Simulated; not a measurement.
# Electron bands of In₂Se₂ 3 layers in an electric field

In₂Se₂ 3 layers, a = 4.033 Å in the plane. A PBE calculation by the program (a plane-wave cutoff of 420 eV and 12 × 12 × 1 k-points). The field stands at right angles to the layer. Each panel has its zero at its own valence-band top.

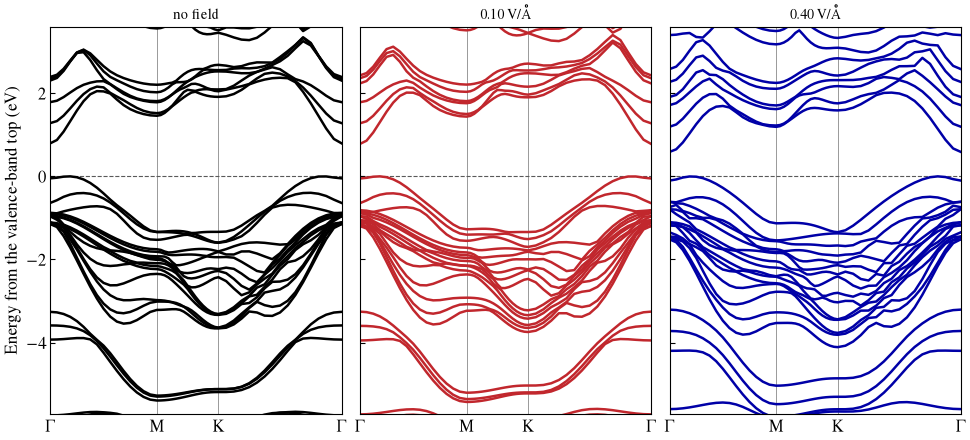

| field | gap on the path (eV) | smallest vertical gap (eV) | valence top | conduction bottom |
| --- | --- | --- | --- | --- |
| no field | 0.80 | 0.84 | between Γ and M (about 19 % of the way from Γ) | Γ |
| 0.10 V/Å | 0.78 | 0.83 | between Γ and M (about 19 % of the way from Γ) | Γ |
| 0.40 V/Å | 0.59 | 0.69 | between Γ and K (about 19 % of the way from Γ) | Γ |

The gap on this path is largest with no field, 0.80 eV, and smallest with 0.40 V/Å, 0.59 eV. Spin–orbit coupling is left out.

Measured cost of the runs behind these results (PBE-D3(BJ), InSe, 12 atoms, k-mesh 12×12×1, cutoff 420 eV), all on 4 threads of Arm Neoverse V1, shared host:

| run | runs | wall time |
| --- | --- | --- |
| SCF, bands and DOS | 1 | 1.8 min |
| SCF and bands | 2 | 1.9 to 2 min each |
